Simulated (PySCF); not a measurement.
**C3H6N2O2Si: density, localisation and related maps**

```xyz
14

C    -0.9187    2.8597    0.1645
C    -0.7760    1.6774    0.0083
Si   -0.5283   -0.1415   -0.2502
N    -1.7995   -0.9549    0.5724
O    -0.2858   -0.5603   -1.7897
N     0.9403   -0.5818    0.6446
C     2.1345   -0.7539    0.0671
O     2.3487   -0.6915   -1.1246
H    -1.0474    3.8947    0.3039
H    -2.7241   -0.5673    0.4953
H    -1.8450   -1.9599    0.5117
H     0.6457   -0.6002   -2.0556
H     0.9057   -0.6471    1.6473
H     2.9493   -0.9737    0.7828
```

Geometry: GFN2-xTB.

All numbers below come from wB97X-D/def2-SVPD, SCF density, gas phase in PySCF 2.14.0.

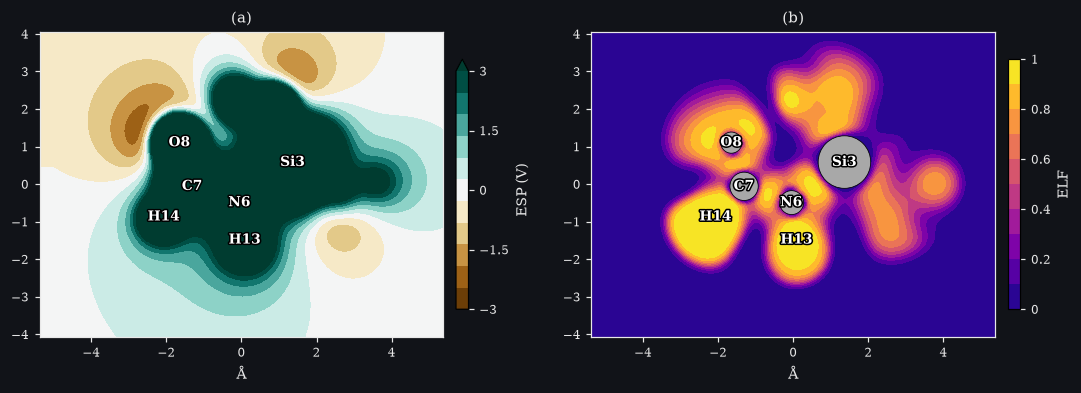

Figure 1. (a) electrostatic potential; (b) electron localisation function on the plane of atoms O8, C7 and H14. Grey discs cover the atomic cores in the ELF map.

Question: Interpret the plot.

Answer: The plane passes through Si, N, C, O and H nuclei. C–O (1.21 Å): the ELF peaks at about 0.85 between the atoms: a short, multiple covalent bond. C–N (1.34 Å): the ELF peaks at about 0.90 between the atoms; a covalent bond. The ELF also peaks beside O8 and O5, away from the bonds: lone-pair regions. In this plane, outside the dense part of the molecule, the potential is most negative (−2.2 V) near O8.

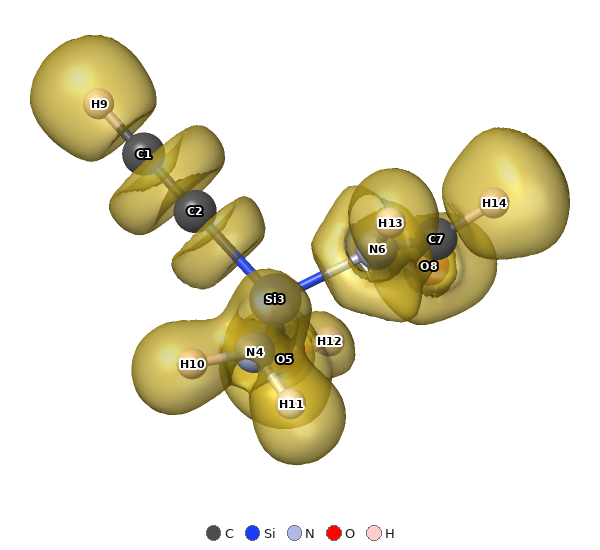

Figure 2. Isosurface of the ELF at 0.75 (yellow), seen at a tilt. Core shells and regions of very low density are left out.

Question: Where are the electrons localised?

Answer: The ELF exceeds this value in one region between bonded C–C atoms (shared pairs), one region between bonded C–Si atoms (shared pairs), two regions around hydrogen nuclei, one region on O in which the atom's valence shell and bonds are merged, two joined regions spread over several atoms (H, N), in which their bonds and any lone pairs are merged and one joined region spread over several atoms (H, O), in which their bonds and any lone pairs are merged. Along the contacts the grid gives the following. C–C (1.20 Å): the ELF peaks at about 0.85 between the atoms; a multiple bond.

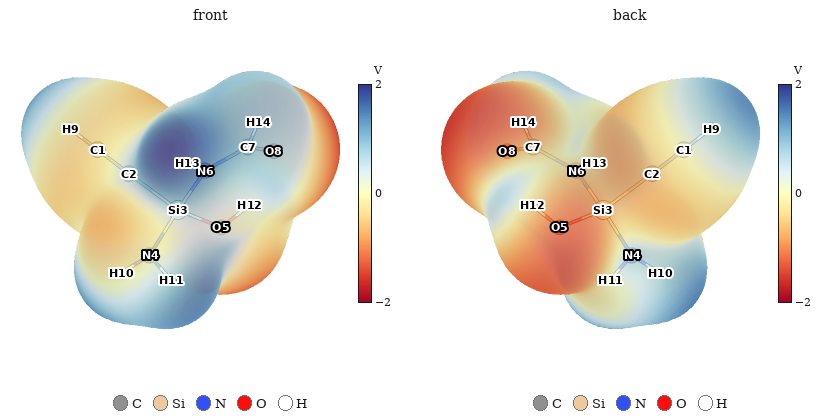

Figure 3. The electrostatic potential painted on the density surface at 0.001 e/bohr³, seen from the front and from behind; the colour scale runs from red (negative) to blue (positive).

Question: Which sites attract a positive test charge, and which a negative one?

Answer: A positive charge is drawn to the negative regions and a negative charge to the positive ones. The most negative region (about −1.5 V) lies over O8, the most positive (about +1.9 V) over H13. O8 is a likely acceptor of a hydrogen bond.

Question: How polar is the molecule by this calculation?

Answer: Its dipole moment is 3.66 D.

The TDDFT wB97X-D/def2-SVPD run behind this (14 atoms in its input) took 94 s of wall time on one thread of Arm Neoverse N1, with a peak memory of 0.9 GiB. The host was shared, so the time is rough.
